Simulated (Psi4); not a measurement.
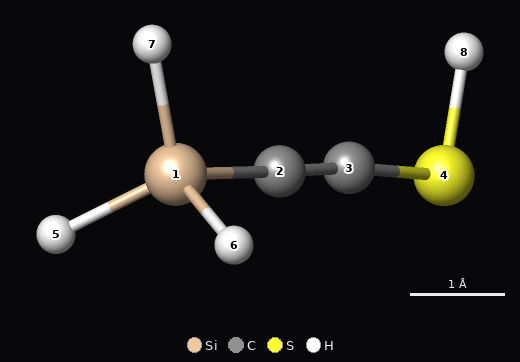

The input geometry (ball-and-stick view, seen at a tilt; atoms are numbered from 1 in the order of the input). Bond lengths as drawn: C–C 1.21 Å, C–S 1.68 Å, C–Si 1.82 Å, H–S 1.35 Å and H–Si 1.48 Å.

**Single-point calculation of C$_{2}$H$_{4}$SSi**

System: C$_{2}$H$_{4}$SSi, SMILES [SiH3]C#CS.
Method: HF/def2-SVPD, RHF (Psi4 1.11).

The geometry comes from this level: PBE0-D4/def2-TZVP.

The input (c2h4ssi.py)
```python
import psi4

psi4.set_memory(1600000000)
psi4.set_num_threads(1)
psi4.set_output_file('psi4.out', False)

geom = psi4.geometry("""
0 1
Si    -0.315300     1.472200    -0.615100
C     -0.112800    -0.194000     0.079300
C      0.040500    -1.305700     0.541200
S      0.116100    -2.848300     1.189600
H     -1.151000     1.412300    -1.840200
H     -0.967800     2.361000     0.378600
H      1.025200     2.010600    -0.955600
H      1.457300    -2.965300     1.166400
symmetry c1
""")

psi4.set_options({
    'basis': 'def2-SVPD',
    'scf_type': 'df',
    'guess': 'sapgau',
})

result = psi4.energy('hf', molecule=geom)
print(f'total energy {result:.8f} hartree = {result * 27.211386:.5f} eV')
for k, v in sorted(psi4.core.scalar_variables().items()):
    print(f'{k:45s} {v:18.10f}')
```

Launch command:
```bash
python c2h4ssi.py
```

The program's output
```
Psi4 1.11 release

   => Loading Basis Set <=

    Name: DEF2-SVPD
    Role: ORBITAL
    Keyword: BASIS

         ---------------------------------------------------------
                                   SCF
                              RHF Reference
                        1 Threads,   1525 MiB Core
         ---------------------------------------------------------

  ==> Geometry <==

    Molecular point group: c1
    Full point group: C1

    Geometry (in Angstrom), charge = 0, multiplicity = 1:

       Center              X                  Y                   Z               Mass
    ------------   -----------------  -----------------  -----------------  -----------------
         SI          -0.251533206221     2.211390080553    -0.922109426781    27.976926534650
         C           -0.049033206221     0.545190080553    -0.227709426781    12.000000000000
         C            0.104266793779    -0.566509919447     0.234190573219    12.000000000000
         S            0.179866793779    -2.109109919447     0.882590573219    31.972071174400
         H           -1.087233206221     2.151490080553    -2.147209426781     1.007825032230
         H           -0.904033206221     3.100190080553     0.071590573219     1.007825032230
         H            1.088966793779     2.749790080553    -1.262609426781     1.007825032230
         H            1.521066793779    -2.226109919447     0.859390573219     1.007825032230

  Running in c1 symmetry.

  Rotational constants: A =      2.20025  B =      0.04505  C =      0.04484 [cm^-1]
  Rotational constants: A =  65961.69912  B =   1350.58382  C =   1344.26387 [MHz]
  Nuclear repulsion =  164.721086815611926

  Charge       = 0
  Multiplicity = 1
  Electrons    = 46
  Nalpha       = 23
  Nbeta        = 23

  ==> Algorithm <==

  SCF Algorithm Type is DF.
  DIIS enabled.
  MOM disabled.
  Fractional occupation disabled.
  Guess Type is SAPGAU.
  Energy threshold   = 1.00e-06
  Density threshold  = 1.00e-06
  Integral threshold = 1.00e-12

  ==> Primary Basis <==

  Basis Set: DEF2-SVPD
    Blend: DEF2-SVPD
    Number of shells: 53
    Number of basis functions: 123
    Number of Cartesian functions: 131
    Spherical Harmonics?: true
    Max angular momentum: 2

   => Loading Basis Set <=

    Name: (DEF2-SVPD AUX)
    Role: JKFIT
    Keyword: DF_BASIS_SCF

   => Loading Basis Set <=

    Name: SAP_HELFEM_LARGE
    Role: ORBITAL
    Keyword: SAPGAU_BASIS

  ==> Integral Setup <==

  DFHelper Memory: AOs need 0.057 GiB; user supplied 1.118 GiB.
  SCF_SUBTYPE=INCORE selected. In-core MEM_DF algorithm will be used.
  Using in-core AOs.

  ==> MemDFJK: Density-Fitted J/K Matrices <==

    J tasked:                   Yes
    K tasked:                   Yes
    wK tasked:                   No
    Memory [MiB]:              1144
    Algorithm:                 Core
    Schwarz Cutoff:           1E-12
    Mask sparsity (%):       3.5957
    Fitting Condition:        1E-10

   => Auxiliary Basis Set <=

  Basis Set: (DEF2-SVPD AUX)
    Blend: DEF2-UNIVERSAL-JKFIT
    Number of shells: 150
    Number of basis functions: 478
    Number of Cartesian functions: 568
    Spherical Harmonics?: true
    Max angular momentum: 4

  Minimum eigenvalue in the overlap matrix is 2.2967942879E-05.
  Reciprocal condition number of the overlap matrix is 2.9296611549E-06.
    Using symmetric orthogonalization.

  ==> Pre-Iterations <==

   -------------------------------------------------------
    Irrep   Nso     Nmo     Nalpha   Nbeta   Ndocc  Nsocc
   -------------------------------------------------------
     A        123     123      23      23      23       0
   -------------------------------------------------------
    Total     123     123      23      23      23       0
   -------------------------------------------------------

  ==> Iterations <==

                           Total Energy        Delta E     RMS |[F,P]|

   @DF-RHF iter   1:  -763.65654766928890   -7.63657e+02   7.38628e-03 ADIIS/DIIS
   @DF-RHF iter   2:  -764.06768845861279   -4.11141e-01   3.62306e-03 ADIIS/DIIS
   @DF-RHF iter   3:  -764.19286323999370   -1.25175e-01   6.26942e-04 ADIIS/DIIS
   @DF-RHF iter   4:  -764.19749396024940   -4.63072e-03   1.34573e-04 ADIIS/DIIS
   @DF-RHF iter   5:  -764.19784231393112   -3.48354e-04   5.30080e-05 DIIS
   @DF-RHF iter   6:  -764.19788650368400   -4.41898e-05   2.92004e-05 DIIS
   @DF-RHF iter   7:  -764.19789553578528   -9.03210e-06   4.84172e-06 DIIS
   @DF-RHF iter   8:  -764.19789616004471   -6.24259e-07   1.22909e-06 DIIS
   @DF-RHF iter   9:  -764.19789619716778   -3.71231e-08   3.45791e-07 DIIS
  Energy and wave function converged.

  ==> Post-Iterations <==

    Orbital Energies [Eh]
    ---------------------

    Doubly Occupied:

       1A    -91.977814     2A    -68.776725     3A    -11.275634
       4A    -11.230689     5A     -9.008262     6A     -6.696694
       7A     -6.695066     8A     -6.692970     9A     -6.143357
      10A     -4.254479    11A     -4.253933    12A     -4.253832
      13A     -1.085978    14A     -0.976677    15A     -0.765679
      16A     -0.667811    17A     -0.566753    18A     -0.544826
      19A     -0.507656    20A     -0.497727    21A     -0.474153
      22A     -0.401345    23A     -0.351455

    Virtual:

      24A      0.071068    25A      0.082809    26A      0.096880
      27A      0.105936    28A      0.111236    29A      0.115481
      30A      0.132880    31A      0.135293    32A      0.157752
      33A      0.170335    34A      0.190074    35A      0.226321
      36A      0.232827    37A      0.236810    38A      0.237173
      39A      0.243120    40A      0.253472    41A      0.253611
      42A      0.284429    43A      0.307406    44A      0.321057
      45A      0.332966    46A      0.341260    47A      0.352275
      48A      0.370108    49A      0.373010    50A      0.391414
      51A      0.392234    52A      0.394018    53A      0.407307
      54A      0.412893    55A      0.418775    56A      0.431617
      57A      0.447492    58A      0.450279    59A      0.475520
      60A      0.489435    61A      0.511446    62A      0.516612
      63A      0.532252    64A      0.566482    65A      0.591989
      66A      0.595061    67A      0.608131    68A      0.615707
      69A      0.646057    70A      0.673324    71A      0.710077
      72A      0.786957    73A      0.806817    74A      0.810634
      75A      0.833117    76A      0.852886    77A      0.908521
      78A      0.940929    79A      0.949566    80A      0.973517
      81A      0.994014    82A      1.002788    83A      1.008360
      84A      1.008627    85A      1.066995    86A      1.123211
      87A      1.176327    88A      1.198936    89A      1.209159
      90A      1.268376    91A      1.290967    92A      1.309661
      93A      1.314018    94A      1.325891    95A      1.386379
      96A      1.400144    97A      1.418763    98A      1.485813
      99A      1.518591   100A      1.694152   101A      1.808056
     102A      1.844153   103A      1.868271   104A      1.886300
     105A      1.938425   106A      1.950769   107A      1.970128
     108A      1.997859   109A      2.016031   110A      2.066732
     111A      2.089142   112A      2.168571   113A      2.180317
     114A      2.332196   115A      2.340184   116A      2.353420
     117A      2.532585   118A      2.561877   119A      2.564818
     120A      2.911820   121A      2.928949   122A      2.976495
     123A      3.647364

    Final Occupation by Irrep:
              A
    DOCC [    23 ]
    NA   [    23 ]
    NB   [    23 ]

  @DF-RHF Final Energy:  -764.19789619716778

   => Energetics <=

    Nuclear Repulsion Energy =            164.7210868156119261
    One-Electron Energy =               -1381.6389500976063118
    Two-Electron Energy =                 452.7199670848265782
    Total Energy =                       -764.1978961971678928

Computation Completed

Properties will be evaluated at   0.000000,   0.000000,   0.000000 [a0]

Properties computed using the SCF density matrix

 Multipole Moments:

 ------------------------------------------------------------------------------------
     Multipole            Electronic (a.u.)      Nuclear  (a.u.)        Total (a.u.)
 ------------------------------------------------------------------------------------

 L = 1.  Multiply by 2.5417464519 to convert [e a0] to [Debye]
 Dipole X            :         -0.2160942            0.5793381            0.3632439
 Dipole Y            :         -5.5367860            5.4067780           -0.1300080
 Dipole Z            :          2.3559080           -2.3206472            0.0352608
 Magnitude           :                                                    0.3874165

 ------------------------------------------------------------------------------------

	total time  =          1 seconds =       0.02 minutes
```

Standard output
```
total energy -764.19789620 hartree = -20794.88393 eV
CURRENT ENERGY                                   -764.1978961972
CURRENT REFERENCE ENERGY                         -764.1978961972
DD SOLVATION ENERGY                                 0.0000000000
HF KINETIC ENERGY                                 763.4784748394
HF POTENTIAL ENERGY                             -1527.6763710366
HF TOTAL ENERGY                                  -764.1978961972
HF VIRIAL RATIO                                     2.0009422942
NUCLEAR REPULSION ENERGY                          164.7210868156
ONE-ELECTRON ENERGY                             -1381.6389500976
PCM POLARIZATION ENERGY                             0.0000000000
PE ENERGY                                           0.0000000000
SCF ITERATION ENERGY                             -764.1978961972
SCF ITERATIONS                                      9.0000000000
SCF TOTAL ENERGY                                 -764.1978961972
TWO-ELECTRON ENERGY                               452.7199670848
```

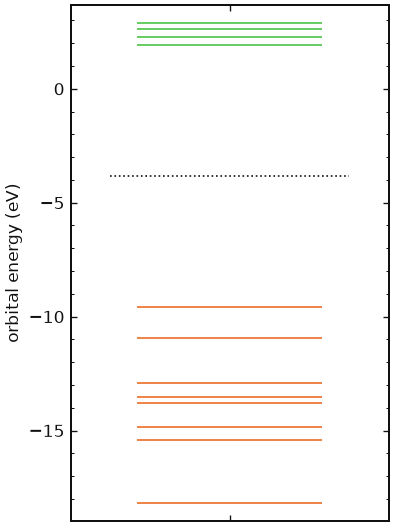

Orbital energies near the frontier; the dotted line parts filled from empty levels, and levels within 0.02 eV of each other stand side by side. Highest filled −9.56 eV, lowest empty 1.93 eV, 11.49 eV apart.

Summary

```json
{"quantity": "outcome", "value": "converged"}
{"quantity": "total energy", "value": "−764.197896 hartree"}
{"quantity": "basis functions", "value": "123"}
{"quantity": "HOMO", "value": "−9.56 eV"}
{"quantity": "LUMO", "value": "1.93 eV"}
{"quantity": "dipole moment", "value": "0.98 D"}
{"quantity": "hardware", "value": "1 thread of INTEL XEON PLATINUM @ 2.30GHz (Emerald Rapids), 24 GiB of memory available, shared host"}
{"quantity": "wall time", "value": "1.6 s"}
{"quantity": "peak memory", "value": "0.27 GiB"}
```
